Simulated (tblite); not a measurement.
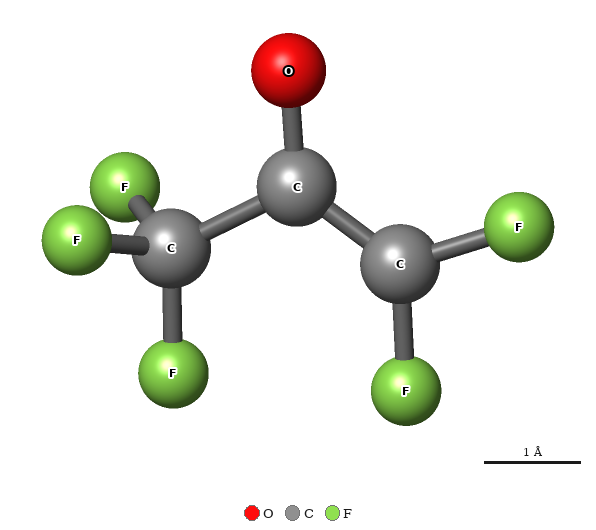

Fig. 1: The starting structure (ball-and-stick view, seen at a tilt).

## C$_{3}$F$_{5}$O (charge −1): molecular dynamics

System: C$_{3}$F$_{5}$O, charge −1.
Method: GFN2-xTB Langevin dynamics, gas phase (tblite 0.8.0).

**Input file**
```
{"job": {"kind": "md", "xc": "GFN2-xTB", "basis": "xTB", "temperature": 200, "steps": 2000, "every": 50}, "charge": -1, "multiplicity": 1}
O      0.302378    -1.267423     1.364745
C      0.299360    -0.419319     0.437360
C      1.352437     0.118588    -0.214620
F      1.320334     1.042677    -1.223890
F      2.659617    -0.185287     0.037038
C     -1.098706     0.067551    -0.008235
F     -1.781055     0.626993     1.017844
F     -1.169041     0.980979    -1.002288
F     -1.871762    -0.958765    -0.433134
```

The first line tells a small driver script what to run in tblite; the rest is the geometry in Å.

Run as:
```bash
OMP_NUM_THREADS=1 python <driver script> task.json out
```

**The program's output**
```
t/fs     T/K      E/eV
    0.0   186.1   -935.44970
   25.0   114.0   -935.33030
   50.0   102.5   -935.27147
   75.0   151.5   -935.33393
  100.0   129.2   -935.31935
  125.0   187.6   -935.35910
  150.0   212.4   -935.29267
  175.0   199.8   -935.27746
  200.0   155.3   -935.30870
  225.0   175.2   -935.24425
  250.0   300.6   -935.29862
  275.0   151.9   -935.24590
  300.0   226.3   -935.38072
  325.0   175.0   -935.36967
  350.0   199.6   -935.32203
  375.0   124.9   -935.18219
  400.0   290.1   -935.26751
  425.0   150.5   -935.16317
  450.0   227.0   -935.32791
  475.0   132.4   -935.26537
  500.0   206.5   -935.37932
  525.0   149.1   -935.30149
  550.0   174.2   -935.32818
  575.0   166.4   -935.32941
  600.0   236.6   -935.33908
  625.0   234.8   -935.30717
  650.0   196.4   -935.36324
  675.0   152.7   -935.33604
  700.0   178.0   -935.29491
  725.0   147.6   -935.36131
  750.0   239.1   -935.37328
  775.0   260.4   -935.29198
  800.0   206.6   -935.27204
  825.0   145.8   -935.26563
  850.0   145.9   -935.26515
  875.0   147.2   -935.24190
  900.0   134.4   -935.17968
  925.0   130.2   -935.21798
  950.0   219.4   -935.30206
  975.0   161.4   -935.16957
 1000.0   239.2   -935.35837
```

**Trajectory as extended XYZ (Å, eV, eV/Å), 11 of the 41 frames kept, from step=0 to step=40**
```
9
Properties=species:S:1:pos:R:3:forces:R:3 step=0 time_fs=0.0 energy=-935.44970 temperature=186.1
O     0.3024   -1.2674    1.3647    0.0030   0.0029  -0.0045
C     0.2994   -0.4193    0.4374    0.0065   0.0015  -0.0016
C     1.3524    0.1186   -0.2146    0.0008   0.0023  -0.0029
F     1.3203    1.0427   -1.2239    0.0055  -0.0025   0.0022
F     2.6596   -0.1853    0.0370   -0.0095  -0.0006   0.0010
C    -1.0987    0.0676   -0.0082    0.0037  -0.0042   0.0046
F    -1.7811    0.6270    1.0178   -0.0067  -0.0007  -0.0030
F    -1.1690    0.9810   -1.0023    0.0007  -0.0016   0.0022
F    -1.8718   -0.9588   -0.4331   -0.0040   0.0029   0.0020
9
Properties=species:S:1:pos:R:3:forces:R:3 step=4 time_fs=100.0 energy=-935.31935 temperature=129.2
O     0.2070   -1.1451    1.5245   -0.1080   0.7163  -0.5059
C     0.2124   -0.3231    0.5587   -1.4473  -1.4290   1.2289
C     1.2045   -0.0599   -0.2890    1.1422  -0.1737  -0.0235
F     1.1737    0.9311   -1.1831    0.0952   0.8870  -1.0370
F     2.5284   -0.3370   -0.0346   -0.1619   0.0010   0.0464
C    -1.2134    0.0768    0.0087   -0.0673   0.5308   1.0286
F    -2.0803    0.4276    1.0480    0.7165  -0.4343  -0.9794
F    -1.2866    1.1237   -0.8417   -0.0095  -0.0148   0.1331
F    -1.7925   -0.9397   -0.6478   -0.1600  -0.0833   0.1086
9
Properties=species:S:1:pos:R:3:forces:R:3 step=8 time_fs=200.0 energy=-935.30870 temperature=155.3
O     0.1771   -0.9984    1.5800   -0.1874   0.4194  -0.0317
C     0.2076   -0.3654    0.5037   -1.3509  -0.7685   0.3063
C     1.2498    0.1224   -0.1688    1.8131  -0.0824  -1.0875
F     1.2508    0.3566   -1.5269   -0.2280   0.3820   0.1035
F     2.5388   -0.3068    0.1087   -0.2160   0.2188   0.1108
C    -1.1866    0.0631   -0.1014   -0.2769   0.5071   0.8474
F    -2.0343    0.3028    0.9380    0.0653   0.3098  -0.1063
F    -1.2727    1.1896   -0.8850    0.2603  -0.5791   0.4137
F    -1.8215   -0.8932   -0.7813    0.1206  -0.4071  -0.5561
9
Properties=species:S:1:pos:R:3:forces:R:3 step=12 time_fs=300.0 energy=-935.38072 temperature=226.3
O     0.2458   -0.9626    1.6817   -0.0599  -0.9119   1.4457
C     0.2327   -0.4733    0.5570    0.9012   1.4025  -1.7757
C     1.2915   -0.1899   -0.2744   -0.8583  -0.2047   0.7326
F     1.1445    0.4685   -1.4768    0.4873  -0.2241   0.2117
F     2.6078   -0.3491    0.1153   -0.4450   0.1359  -0.5792
C    -1.1423    0.0195    0.0185    0.1103  -0.0739  -0.3661
F    -2.0131    0.1369    1.0198   -0.3371  -0.0817   0.2777
F    -1.1583    1.2371   -0.5804    0.1260  -0.0503  -0.0054
F    -1.7334   -0.8110   -0.8885    0.0755   0.0083   0.0586
9
Properties=species:S:1:pos:R:3:forces:R:3 step=16 time_fs=400.0 energy=-935.26751 temperature=290.1
O     0.2353   -1.0970    1.6848    0.5061   0.0366  -0.1119
C     0.2597   -0.4328    0.6298   -0.9101  -0.3457  -1.0059
C     1.1691   -0.3321   -0.3997   -0.0875   0.7957  -0.0708
F     1.1917    0.7145   -1.3491   -0.4798  -0.8199   0.6224
F     2.4748   -0.6565   -0.2548    0.5791  -0.1990   0.3026
C    -1.1708   -0.0629    0.0749   -0.0630   1.1348  -0.0473
F    -2.1154   -0.0395    1.0345    0.0464  -0.5225   0.0414
F    -1.2786    1.1846   -0.4508    0.3230   0.4672  -0.0381
F    -1.6446   -0.8203   -0.9408    0.0859  -0.5474   0.3076
9
Properties=species:S:1:pos:R:3:forces:R:3 step=20 time_fs=500.0 energy=-935.37932 temperature=206.5
O     0.2561   -1.4471    1.4437   -0.0804   0.8865  -0.6731
C     0.1598   -0.6263    0.4806    0.3534  -0.5860   0.2237
C     1.1278   -0.0463   -0.2727    1.1736   0.0733  -0.6086
F     0.9956    0.6094   -1.4942   -0.3105  -0.2427   0.7997
F     2.4970   -0.2819   -0.1665   -0.8259  -0.0795   0.1541
C    -1.2254   -0.1120    0.0934   -1.0141  -0.2275  -0.5567
F    -2.0880   -0.0952    1.1259    0.0707  -0.1250   0.0193
F    -1.2936    1.1329   -0.4167    0.2151   0.2106   0.1060
F    -1.8692   -0.8627   -0.8821    0.4182   0.0904   0.5357
9
Properties=species:S:1:pos:R:3:forces:R:3 step=24 time_fs=600.0 energy=-935.33908 temperature=236.6
O     0.1303   -1.2220    1.5797    0.3320  -0.6842   0.5460
C     0.1119   -0.5764    0.5236   -0.0619   1.1696  -0.6559
C     1.1530   -0.0181   -0.1871   -0.4089  -0.8970   1.2193
F     1.0599    0.6597   -1.3493   -0.0561   0.1892  -0.5886
F     2.4764   -0.4123   -0.0078   -0.6220   0.1566  -0.1353
C    -1.3440   -0.0388    0.1334    0.9186  -1.4471  -0.2149
F    -2.1701   -0.0002    1.1895    0.0663   0.1392  -0.0549
F    -1.3194    1.1640   -0.4070   -0.4480   0.8128  -0.3977
F    -1.9835   -0.8797   -0.7685    0.2800   0.5610   0.2821
9
Properties=species:S:1:pos:R:3:forces:R:3 step=28 time_fs=700.0 energy=-935.29491 temperature=178.0
O     0.1952   -1.1190    1.9065    0.0229   0.5024  -0.9675
C     0.1639   -0.4746    0.8126   -0.3587  -0.0819   1.0133
C     1.1597    0.0565    0.0813    1.3144  -0.4765   0.0652
F     1.1094    0.6186   -1.1495   -0.3593   0.1637  -0.2396
F     2.4664   -0.3627    0.2414   -0.1304   0.1572   0.0938
C    -1.2190   -0.0262    0.3366   -0.6623   0.2790  -1.6542
F    -2.1165   -0.0025    1.3042   -0.2261   0.2493   0.0340
F    -1.3369    1.2348   -0.3442    0.1190  -1.7124   1.0367
F    -1.7180   -0.9458   -0.5973    0.2805   0.9193   0.6184
9
Properties=species:S:1:pos:R:3:forces:R:3 step=32 time_fs=800.0 energy=-935.27204 temperature=206.6
O     0.0560   -0.7809    2.0496    0.5036  -0.3189   0.3283
C     0.0897   -0.2525    0.9322    0.1613   0.6293  -1.2049
C     1.0775   -0.0441   -0.0140    0.9626   0.1812   1.2703
F     0.9341    0.7823   -1.1086    0.2014  -0.4233   0.4439
F     2.4322    0.0407    0.4346   -1.1724  -0.1370  -0.7346
C    -1.2927    0.0868    0.3400   -0.5541   0.0031  -1.0615
F    -2.2063    0.1161    1.3242   -0.0228   0.1764  -0.6383
F    -1.3588    1.2953   -0.3324   -0.3273  -0.8875   0.7476
F    -1.7601   -0.8384   -0.6056    0.2476   0.7766   0.8492
9
Properties=species:S:1:pos:R:3:forces:R:3 step=36 time_fs=900.0 energy=-935.17968 temperature=134.4
O    -0.0070   -0.5616    2.2028    0.5496   0.8541  -1.7788
C    -0.0098   -0.0840    1.0230   -1.7811  -0.8423   0.5642
C     0.9319    0.2980    0.1317    2.1030  -0.5913  -0.1974
F     0.8698    0.7169   -1.2223   -0.1364  -0.6594   1.8806
F     2.2781   -0.1191    0.4186   -1.3200   0.8491  -0.6742
C    -1.4621    0.1224    0.3956    0.5643   0.1704   0.0935
F    -2.4678    0.0275    1.2620   -0.1770  -0.1218   0.5599
F    -1.6054    1.3573   -0.1356   -0.0832   0.0219  -0.4049
F    -1.7845   -0.7831   -0.5698    0.2808   0.3193  -0.0428
9
Properties=species:S:1:pos:R:3:forces:R:3 step=40 time_fs=1000.0 energy=-935.35837 temperature=239.2
O    -0.0185   -0.3516    2.2091    0.2126  -0.0075  -0.2371
C    -0.0550    0.0145    1.0170    0.2899   0.2325  -0.9925
C     0.9060    0.1818    0.0565   -0.6689   0.5216  -0.7911
F     0.6206    0.7496   -1.2294    0.2057  -0.7005   1.3766
F     2.2522    0.2291    0.1939    0.1033  -0.0599   0.1972
C    -1.4586    0.2009    0.3756   -1.3498   0.5545  -0.0618
F    -2.4065    0.1831    1.3585    0.3685  -0.1564  -0.5556
F    -1.7103    1.4079   -0.2638    0.4097  -0.8339   0.4521
F    -1.8734   -0.7393   -0.5399    0.4291   0.4497   0.6123
```

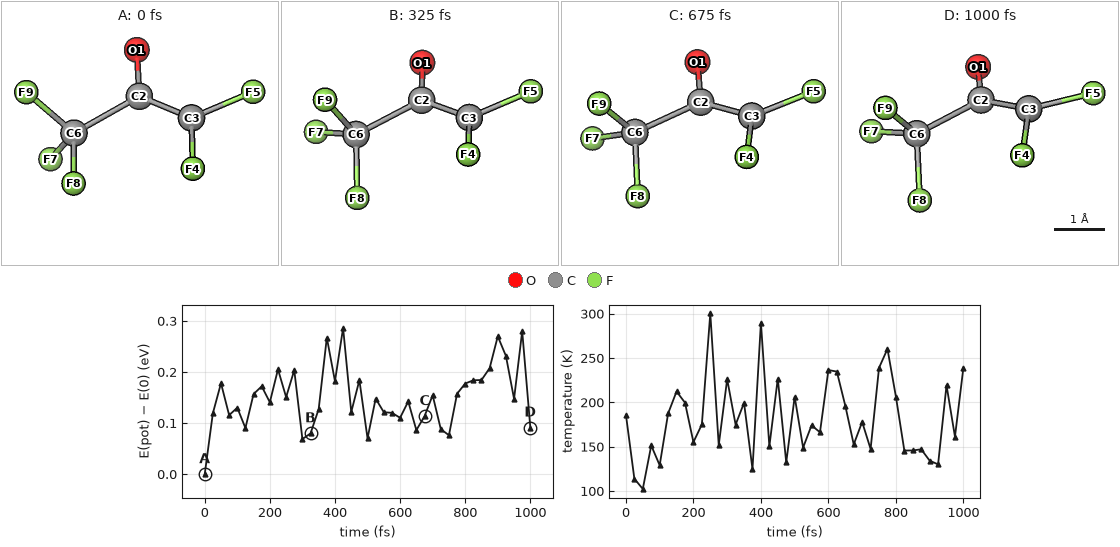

Fig. 2: Frames of the molecular dynamics (ball-and-stick, seen at a tilt) above the curves, on which the letters mark them. The trajectory kept here has 41 frames over 1000 fs. The temperature starts at 186 K, ranges from 102 to 301 K and averages 184 K over the second half. The potential energy ends 0.091 eV above its first value. After an unweighted best fit of the last frame on the first, the root-mean-square displacement is 0.49 Å.

**Summary**

| quantity | value |
| --- | --- |
| outcome | finished |
| mean temperature over the second half | 184 K |
| trajectory | 41 frames kept, 1000 fs |
| hardware | 1 CPU thread, shared host |
| wall time | 22 s |
| peak memory | 0.18 GiB |

Hardware used: one thread of Intel Xeon at 2.5 GHz. The machine was shared with other jobs.
